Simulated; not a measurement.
# Transmission: K chain with a Se atom on top of one atom

The transmission of a K chain with a Se atom on top of one atom, at zero bias (LDA). The grey steps count the channels that the perfect lead has open at each energy, the most that could pass. The atoms stand where they were built, without relaxation. Both spins are treated alike.

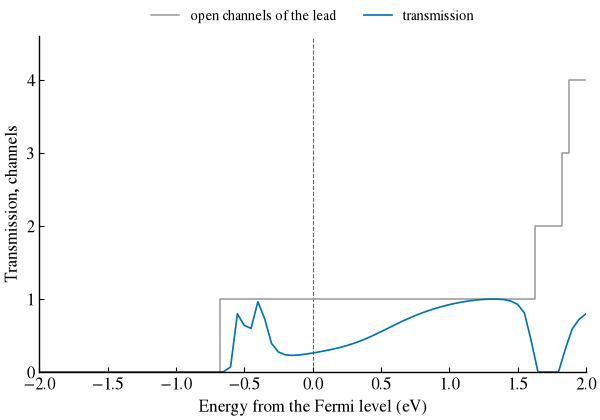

At the Fermi level the lead offers one channel for each spin, of which 0.261 gets through. That makes a conductance of 0.261 G₀ (G₀ = 2e²/h). From 1.1 to 1.4 eV over 95 % of what the lead offers passes. The leads are straight, evenly spaced chains, which a free chain of such atoms needn't be.

Unless a measurement is named, the values are calculated.

The run (SCF and transmission, LDA, K11Se, 12 atoms, k-mesh 1×1×2, cutoff 420 eV) took 35 min on 2 threads of Arm Neoverse V2, shared host.
